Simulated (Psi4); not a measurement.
## Single-point calculation of BSiH3

BSiH3, multiplicity 3, SMILES B[SiH], computed with OLCCD/DZVP, UHF (Psi4 1.11).

The geometry comes from this level: GFN2-xTB.

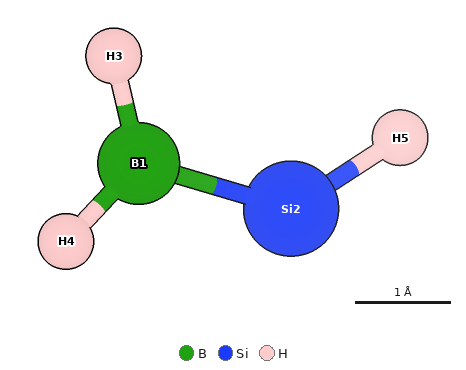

The structure as given in the input (ball-and-stick view, seen at a tilt; atoms are numbered from 1 in the order of the input). Bond lengths as drawn: B–H 1.18 Å, B–Si 1.88 Å and H–Si 1.48 Å.

### The input (bh3si.json)
```
{
  "schema_name": "qcschema_input",
  "schema_version": 1,
  "molecule": {
    "schema_name": "qcschema_molecule",
    "schema_version": 2,
    "symbols": ["B", "Si", "H", "H", "H"],
    "geometry": [-0.39066308, -1.33824735, 0.23937161, 1.43766584, 1.56743333, -0.66223562, -2.46361705, -1.17304749, 1.0384423, 0.49811291, -3.36322117, 0.01899175, 0.91848249, 4.30706378, -0.63457003],
    "molecular_charge": 0,
    "molecular_multiplicity": 3
  },
  "driver": "energy",
  "model": {
    "method": "olccd",
    "basis": "DZVP"
  },
  "keywords": {
    "reference": "uhf",
    "scf_type": "df",
    "cc_type": "conv",
    "diis_max_vecs": 20,
    "guess": "huckel",
    "maxiter": 100
  }
}
```

Machine: 1 thread of AMD EPYC (Zen 3), 24 GiB of memory available, shared host.

Command:
```bash
psi4 --qcschema bh3si.json -n 1 --memory 1600MB
```

### Log
```
Psi4 1.11 release

   => Loading Basis Set <=

    Name: DZVP
    Role: ORBITAL
    Keyword: BASIS

         ---------------------------------------------------------
                                   SCF
                              UHF Reference
                        1 Threads,   1525 MiB Core
         ---------------------------------------------------------

  ==> Geometry <==

    Molecular point group: c1
    Full point group: C1

    Geometry (in Bohr), charge = 0, multiplicity = 3:

       Center              X                  Y                   Z               Mass
    ------------   -----------------  -----------------  -----------------  -----------------
         B           -1.220598119192    -2.025893064558     0.607520552314    11.009305360000
         SI           0.607730800808     0.879787615442    -0.294086677686    27.976926534650
         H           -3.293552089192    -1.860693204558     1.406591242314     1.007825032230
         H           -0.331822129192    -4.050866884558     0.387140692314     1.007825032230
         H            0.088547450808     3.619418065442    -0.266421087686     1.007825032230

  Running in c1 symmetry.

  Rotational constants: A =      5.52334  B =      0.44377  C =      0.41076 [cm^-1]
  Rotational constants: A = 165585.43029  B =  13303.75952  C =  12314.37685 [MHz]
  Nuclear repulsion =   36.160537776294099

  Charge       = 0
  Multiplicity = 3
  Electrons    = 22
  Nalpha       = 12
  Nbeta        = 10

  ==> Algorithm <==

  SCF Algorithm Type is DF.
  DIIS enabled.
  MOM disabled.
  Fractional occupation disabled.
  Guess Type is HUCKEL.
  Energy threshold   = 1.00e-08
  Density threshold  = 1.00e-08
  Integral threshold = 1.00e-12

  ==> Primary Basis <==

  Basis Set: DZVP
    Blend: DZVP
    Number of shells: 20
    Number of basis functions: 38
    Number of Cartesian functions: 40
    Spherical Harmonics?: true
    Max angular momentum: 2

   => Loading Basis Set <=

    Name: (DZVP AUX)
    Role: JKFIT
    Keyword: DF_BASIS_SCF

  ==> Integral Setup <==

  DFHelper Memory: AOs need 0.004 GiB; user supplied 1.118 GiB.
  SCF_SUBTYPE=INCORE selected. In-core MEM_DF algorithm will be used.
  Using in-core AOs.

  ==> MemDFJK: Density-Fitted J/K Matrices <==

    J tasked:                   Yes
    K tasked:                   Yes
    wK tasked:                   No
    Memory [MiB]:              1144
    Algorithm:                 Core
    Schwarz Cutoff:           1E-12
    Mask sparsity (%):       0.0000
    Fitting Condition:        1E-10

   => Auxiliary Basis Set <=

  Basis Set: (DZVP AUX)
    Blend: DGAUSS-DZVP-MIX
    Number of shells: 81
    Number of basis functions: 257
    Number of Cartesian functions: 304
    Spherical Harmonics?: true
    Max angular momentum: 4

  Minimum eigenvalue in the overlap matrix is 1.1600060000E-02.
  Reciprocal condition number of the overlap matrix is 2.7371400472E-03.
    Using symmetric orthogonalization.

  ==> Pre-Iterations <==

   -------------------------------------------------------
    Irrep   Nso     Nmo     Nalpha   Nbeta   Ndocc  Nsocc
   -------------------------------------------------------
     A         38      38      12      10      10       2
   -------------------------------------------------------
    Total      38      38      12      10      10       2
   -------------------------------------------------------

  ==> Iterations <==

                           Total Energy        Delta E     RMS |[F,P]|

   @DF-UHF iter   1:  -314.55216030537343   -3.14552e+02   2.45154e-02 DIIS/ADIIS
   @DF-UHF iter   2:  -314.97045386153263   -4.18294e-01   7.42015e-03 DIIS/ADIIS
   @DF-UHF iter   3:  -315.06771468905242   -9.72608e-02   3.77274e-03 DIIS/ADIIS
   @DF-UHF iter   4:  -315.12063028961353   -5.29156e-02   2.41490e-03 DIIS/ADIIS
   @DF-UHF iter   5:  -315.15635659086843   -3.57263e-02   2.07943e-03 DIIS/ADIIS
   @DF-UHF iter   6:  -315.19487770920324   -3.85211e-02   1.14133e-03 DIIS/ADIIS
   @DF-UHF iter   7:  -315.20449612357913   -9.61841e-03   4.15783e-04 DIIS/ADIIS
   @DF-UHF iter   8:  -315.20552339890196   -1.02728e-03   1.50111e-04 DIIS/ADIIS
   @DF-UHF iter   9:  -315.20567261701484   -1.49218e-04   6.38442e-05 DIIS
   @DF-UHF iter  10:  -315.20570022570809   -2.76087e-05   2.33706e-05 DIIS
   @DF-UHF iter  11:  -315.20570342044920   -3.19474e-06   7.79376e-06 DIIS
   @DF-UHF iter  12:  -315.20570371808134   -2.97632e-07   3.22999e-06 DIIS
   @DF-UHF iter  13:  -315.20570377054332   -5.24620e-08   8.68858e-07 DIIS
   @DF-UHF iter  14:  -315.20570377343233   -2.88901e-09   2.64461e-07 DIIS
   @DF-UHF iter  15:  -315.20570377368142   -2.49088e-10   1.08304e-07 DIIS
   @DF-UHF iter  16:  -315.20570377374099   -5.95719e-11   3.57710e-08 DIIS
   @DF-UHF iter  17:  -315.20570377374827   -7.27596e-12   1.42310e-08 DIIS
   @DF-UHF iter  18:  -315.20570377374935   -1.08002e-12   5.55456e-09 DIIS
  Energy and wave function converged.

  ==> Post-Iterations <==

   @Spin Contamination Metric:   8.421913189E-03
   @S^2 Expected:                2.000000000E+00
   @S^2 Observed:                2.008421913E+00
   @S   Expected:                1.000000000E+00
   @S   Observed:                1.000000000E+00

    Orbital Energies [Eh]
    ---------------------

    Alpha Occupied:

       1A    -68.796289     2A     -7.613315     3A     -6.140541
       4A     -4.260120     5A     -4.259670     6A     -4.249923
       7A     -0.773768     8A     -0.645080     9A     -0.516189
      10A     -0.472831    11A     -0.340718    12A     -0.320699

    Alpha Virtual:

      13A      0.062230    14A      0.128116    15A      0.167623
      16A      0.218406    17A      0.245295    18A      0.266503
      19A      0.280670    20A      0.332819    21A      0.366197
      22A      0.395271    23A      0.459377    24A      0.528336
      25A      0.660095    26A      0.727494    27A      0.745523
      28A      0.784551    29A      0.811523    30A      0.986758
      31A      1.014257    32A      1.069521    33A      1.114824
      34A      1.274390    35A      1.379071    36A      1.532359
      37A      1.665115    38A      1.993896

    Beta Occupied:

       1A    -68.785705     2A     -7.610377     3A     -6.126711
       4A     -4.243940     5A     -4.235202     6A     -4.234479
       7A     -0.713216     8A     -0.593803     9A     -0.502662
      10A     -0.447715

    Beta Virtual:

      11A      0.013206    12A      0.046591    13A      0.123295
      14A      0.150410    15A      0.198122    16A      0.226335
      17A      0.259581    18A      0.320667    19A      0.332468
      20A      0.377795    21A      0.385571    22A      0.433571
      23A      0.506111    24A      0.560223    25A      0.678765
      26A      0.785733    27A      0.826209    28A      0.838354
      29A      0.880329    30A      0.999649    31A      1.036721
      32A      1.093051    33A      1.129292    34A      1.301985
      35A      1.396144    36A      1.546161    37A      1.672703
      38A      1.999079

    Final Occupation by Irrep:
              A
    DOCC [    10 ]
    SOCC [     2 ]
    NA   [    12 ]
    NB   [    10 ]

  @DF-UHF Final Energy:  -315.20570377374935

   => Energetics <=

    Nuclear Repulsion Energy =             36.1605377762940989
    One-Electron Energy =                -506.8495293715126877
    Two-Electron Energy =                 155.4832878214692187
    Total Energy =                       -315.2057037737493488

  UHF NO Occupations:
  HONO-2 :   10  A 1.9961951
  HONO-1 :   11  A 1.0000000
  HONO-0 :   12  A 1.0000000
  LUNO+0 :   13  A 0.0038049
  LUNO+1 :   14  A 0.0002182
  LUNO+2 :   15  A 0.0001237
  LUNO+3 :   16  A 0.0000695

Computation Completed

Properties will be evaluated at   0.000000,   0.000000,   0.000000 [a0]

Properties computed using the SCF density matrix

 Multipole Moments:

 ------------------------------------------------------------------------------------
     Multipole            Electronic (a.u.)      Nuclear  (a.u.)        Total (a.u.)
 ------------------------------------------------------------------------------------

 L = 1.  Multiply by 2.5417464519 to convert [e a0] to [Debye]
 Dipole X            :          1.1616042           -1.1315862            0.0300181
 Dipole Y            :          0.2581432           -0.1045807            0.1535624
 Dipole Z            :         -0.4688770            0.4477001           -0.0211769
 Magnitude           :                                                    0.1578954

 ------------------------------------------------------------------------------------

	total time  =          1 seconds =       0.02 minutes
 MINTS: Wrapper to libmints.

   Calculation information:
      Number of threads:                 1
      Number of atoms:                   5
      Number of AO shells:              20
      Number of SO shells:              20
      Number of primitives:             51
      Number of atomic orbitals:        40
      Number of basis functions:        38

      Number of irreps:                  1
      Integral cutoff                 1.00e-12
      Number of functions per irrep: [  38 ]

 OEINTS: Overlap, kinetic, potential, dipole, and quadrupole integrals
         stored in file 35.

      Computing two-electron integrals...done
      Computed 257056 non-zero two-electron integrals.
        Stored in file 33.

  Module OCC Options:
  ----------------------------------------------------------------------------
  ACTIVE                        => (empty)
  BASIS_RELATIVISTIC            => (empty)
  BENCH                         => (empty)
  CACHELEVEL                    => (empty)
  CCL_ENERGY                    => (empty)
  CC_MAXITER                    => (empty)
  CC_TYPE                       => CONV            !
  CEPA_OS_SCALE                 => (empty)
  CEPA_SOS_SCALE                => (empty)
  CEPA_SS_SCALE                 => (empty)
  CEPA_TYPE                     => (empty)
  CI_TYPE                       => (empty)
  CUBEPROP_BASIS_FUNCTIONS      => (empty)
  CUBEPROP_FILEPATH             => (empty)
  CUBEPROP_ISOCONTOUR_THRESHOLD => (empty)
  CUBEPROP_ORBITALS             => (empty)
  CUBEPROP_TASKS                => (empty)
  CUBIC_BASIS_TOLERANCE         => (empty)
  CUBIC_BLOCK_MAX_POINTS        => (empty)
  CUBIC_GRID_OVERAGE            => (empty)
  CUBIC_GRID_SPACING            => (empty)
  CUTOFF                        => (empty)
  DDX                           => (empty)
  DEBUG                         => (empty)
  DERTYPE                       => (empty)
  DF_BASIS_CC                   => (empty)
  DIE_IF_NOT_CONVERGED          => (empty)
  DIIS_MAX_VECS                 => 20              !
  DIIS_MIN_VECS                 => (empty)
  DKH_ORDER                     => (empty)
  DOCC                          => (empty)
  DO_DIIS                       => (empty)
  DO_LEVEL_SHIFT                => (empty)
  DO_SCS                        => (empty)
  DO_SOS                        => (empty)
  E3_SCALE                      => (empty)
  EA_POLES                      => (empty)
  EKT_EA                        => (empty)
  EKT_IP                        => (empty)
  EP_EA_POLES                   => (empty)
  EP_IP_POLES                   => (empty)
  EP_MAXITER                    => (empty)
  EXTERNAL_POTENTIAL_SYMMETRY   => (empty)
  E_CONVERGENCE                 => 1e-06           !
  FREEZE_CORE                   => (empty)
  FREEZE_CORE_POLICY            => (empty)
  FROZEN_DOCC                   => (empty)
  FROZEN_UOCC                   => (empty)
  INTEGRAL_PACKAGE              => (empty)
  IP_POLES                      => (empty)
  LEVEL_SHIFT                   => (empty)
  LITERAL_CFOUR                 => (empty)
  LS_THC_BASIS_TOLERANCE        => (empty)
  LS_THC_DF                     => (empty)
  LS_THC_PRUNING_SCHEME         => (empty)
  LS_THC_RADIAL_POINTS          => (empty)
  LS_THC_SPHERICAL_POINTS       => (empty)
  LS_THC_S_EPSILON              => (empty)
  LS_THC_WEIGHTS_TOLERANCE      => (empty)
  MAT_NUM_COLUMN_PRINT          => (empty)
  MAX_MOGRAD_CONVERGENCE        => (empty)
  MAX_RADIAL_MOMENT             => (empty)
  MBIS_D_CONVERGENCE            => (empty)
  MBIS_MAXITER                  => (empty)
  MBIS_PRUNING_SCHEME           => (empty)
  MBIS_RADIAL_POINTS            => (empty)
  MBIS_SPHERICAL_POINTS         => (empty)
  MOGRAD_DAMPING                => (empty)
  MOLDEN_WITH_VIRTUAL           => (empty)
  MO_MAXITER                    => (empty)
  MO_READ                       => (empty)
  MO_STEP_MAX                   => (empty)
  MO_WRITE                      => (empty)
  MP2_OS_SCALE                  => (empty)
  MP2_SOS_SCALE                 => (empty)
  MP2_SOS_SCALE2                => (empty)
  MP2_SS_SCALE                  => (empty)
  MP2_TYPE                      => (empty)
  MP_TYPE                       => (empty)
  NAT_ORBS                      => (empty)
  NUM_FROZEN_DOCC               => (empty)
  NUM_FROZEN_UOCC               => (empty)
  NUM_GPUS                      => (empty)
  OCC_ORBS_PRINT                => (empty)
  OEPROP                        => (empty)
  OPT_METHOD                    => (empty)
  ORBITAL_OPTIMIZER_PACKAGE     => (empty)
  ORB_OPT                       => TRUE            !
  ORB_RESP_SOLVER               => (empty)
  ORTH_TYPE                     => (empty)
  OS_SCALE                      => (empty)
  PARENT_SYMMETRY               => (empty)
  PCG_BETA_TYPE                 => (empty)
  PCG_CONVERGENCE               => (empty)
  PCG_MAXITER                   => (empty)
  PCM                           => (empty)
  PE                            => (empty)
  PRINT                         => (empty)
  PRINT_NOONS                   => (empty)
  PROPERTIES                    => (empty)
  PROPERTIES_ORIGIN             => (empty)
  PUREAM                        => (empty)
  QC_MODULE                     => (empty)
  RAS1                          => (empty)
  RAS2                          => (empty)
  RAS3                          => (empty)
  RAS4                          => (empty)
  RELATIVISTIC                  => (empty)
  RELAXED                       => (empty)
  REMP_A                        => (empty)
  RESTRICTED_DOCC               => (empty)
  RESTRICTED_UOCC               => (empty)
  RMS_MOGRAD_CONVERGENCE        => (empty)
  R_CONVERGENCE                 => (empty)
  SCF_TYPE                      => DF              !
  SCREENING                     => (empty)
  SCS_TYPE                      => (empty)
  SOCC                          => (empty)
  SOS_TYPE                      => (empty)
  SPIN_SCALE_TYPE               => NONE            !
  SS_SCALE                      => (empty)
  SYMMETRIZE                    => (empty)
  TPDM_ABCD_TYPE                => (empty)
  WFN                           => (empty)
  WFN_TYPE                      => OCEPA           !
  WRITER_FILE_LABEL             => (empty)
  ZORA_BASIS_TOLERANCE          => (empty)
  ZORA_NR_DEBUG                 => (empty)
  ZORA_PRUNING_SCHEME           => (empty)
  ZORA_RADIAL_POINTS            => (empty)
  ZORA_SPHERICAL_POINTS         => (empty)

 ==============================================================================
 ==============================================================================
 ==============================================================================

                      OLCCD [OCEPA(0), OO-CEPA(0)]

 ==============================================================================
 ==============================================================================
 ==============================================================================

	For this energy convergence, default RMS orbital gradient is:     3.16e-07
	For this energy convergence, default MAX orbital gradient is:     2.00e-06
	MO spaces per irreps...

	IRREP   FC   AOCC  BOCC  AVIR    BVIR  FV
	==========================================
	   A     0    12    10    26     28     0
	==========================================

	Computing MP2 energy using SCF MOs (Canonical MP2)...
	==============================================================================
	Nuclear Repulsion Energy (a.u.)    :    36.16053777629410
	SCF Energy (a.u.)                  :  -315.20570377374935
	REF Energy (a.u.)                  :  -315.20569693743431
	Alpha-Alpha Contribution (a.u.)    :    -0.02035685779102
	Alpha-Beta Contribution (a.u.)     :    -0.10701234209220
	Beta-Beta Contribution (a.u.)      :    -0.00723690057905
	Scaled_SS Correlation Energy (a.u.):    -0.00919791945669
	Scaled_OS Correlation Energy (a.u.):    -0.12841481051065
	SCS-MP2 Total Energy (a.u.)        :  -315.34330966740168
	SOS-MP2 Total Energy (a.u.)        :  -315.34481298215417
	SCSN-MP2 Total Energy (a.u.)       :  -315.25426195216562
	SCS-MP2-VDW Total Energy (a.u.)    :  -315.35646961449737
	SOS-PI-MP2 Total Energy (a.u.)     :  -315.35551421636342
	MP2 Correlation Energy (a.u.)      :    -0.13460610046228
	MP2 Total Energy (a.u.)            :  -315.34030303789660
	==============================================================================

	Number of alpha independent-pairs:312
	Number of beta independent-pairs :280

 ==============================================================================
 ================ Performing OLCCD iterations... ==============================
 ==============================================================================
	            Minimizing LCCD-L Functional
	            ---------------------------
 Iter       E_total           DE           RMS MO Grad      MAX MO Grad      RMS T2
 ----    ---------------    ----------     -----------      -----------     ----------
   1     -315.3407605489     -4.58e-04       1.07e-03         7.32e-03        6.35e-07
   2     -315.3666308543     -2.59e-02       1.03e-03         8.01e-03        2.42e-07
   3     -315.3758057487     -9.17e-03       6.23e-04         5.07e-03        8.91e-08
   4     -315.3777095792     -1.90e-03       3.21e-04         4.24e-03        4.20e-08
   5     -315.3777855714     -7.60e-05       2.17e-04         2.35e-03        2.39e-08
   6     -315.3778902687     -1.05e-04       6.97e-05         8.95e-04        9.37e-09
   7     -315.3779049224     -1.47e-05       3.59e-05         4.33e-04        4.51e-09
   8     -315.3779137542     -8.83e-06       1.35e-05         1.56e-04        1.81e-09
   9     -315.3779134118      3.42e-07       5.13e-06         5.85e-05        7.20e-10
  10     -315.3779091017      4.31e-06       1.92e-06         1.91e-05        2.76e-10
  11     -315.3779087911      3.11e-07       6.51e-07         6.66e-06        1.12e-10
  12     -315.3779089168     -1.26e-07       2.70e-07         2.22e-06        4.96e-11
  13     -315.3779090131     -9.63e-08       1.04e-07         8.06e-07        2.12e-11

 ==============================================================================
 ======================== OLCCD ITERATIONS ARE CONVERGED ======================
 ==============================================================================

	==============================================================================
	================ OLCCD [OCEPA(0)] FINAL RESULTS ==============================
	==============================================================================
	Nuclear Repulsion Energy (a.u.)    :    36.16053777629410
	SCF Energy (a.u.)                  :  -315.20570377374935
	REF Energy (a.u.)                  :  -315.20201179978005
	Alpha-Alpha Contribution (a.u.)    :    -0.02405791829511
	Alpha-Beta Contribution (a.u.)     :    -0.14401781742608
	Beta-Beta Contribution (a.u.)      :    -0.00782151237476
	OLCCD Correlation Energy (a.u.)    :    -0.17220523938926
	Eolccd - Eref (a.u.)               :    -0.17589721335855
	OLCCD Total Energy (a.u.)          :  -315.37790901313861
	==============================================================================

	total time  =          7 seconds =       0.12 minutes

    Psi4 run time: 0:00:07.67
```

### File result.json
```
{
 "driver": "energy",
 "model": {
  "method": "olccd",
  "basis": "DZVP"
 },
 "success": true,
 "return_result": -315.3779090131386,
 "properties": {
  "calcinfo_nbasis": 38,
  "calcinfo_nmo": 38,
  "calcinfo_nalpha": 12,
  "calcinfo_nbeta": 10,
  "calcinfo_natom": 5,
  "nuclear_repulsion_energy": 36.1605377762941,
  "return_energy": -315.3779090131386,
  "scf_one_electron_energy": -506.8495293715127,
  "scf_two_electron_energy": 155.48328782146922,
  "scf_dipole_moment": [0.03001805428777038, 0.15356244019808352, -0.021176892957714022],
  "scf_total_energy": -315.20570377374935,
  "scf_iterations": 18,
  "mp2_same_spin_correlation_energy": -0.027593758370073888,
  "mp2_opposite_spin_correlation_energy": -0.10701234209220499,
  "mp2_singles_energy": 0.0,
  "mp2_doubles_energy": -0.13460610046227886,
  "mp2_correlation_energy": -0.13459926414725487,
  "mp2_total_energy": -315.3403030378966
 }
}
```

### Results in brief

| quantity | value |
| --- | --- |
| outcome | converged |
| total energy | −315.377909 hartree |
| SCF energy | −315.205704 hartree |
| MP2 energy | −315.340303 hartree |
| correlation energy | −0.172205 hartree |
| basis functions | 38 |
| ⟨S²⟩ | 2.008 |
| wall time | 9 s |
| peak memory | 0.2 GiB |

### Notes

Settings chosen away from the usual ones: diis_max_vecs set to 20; guess set to huckel.
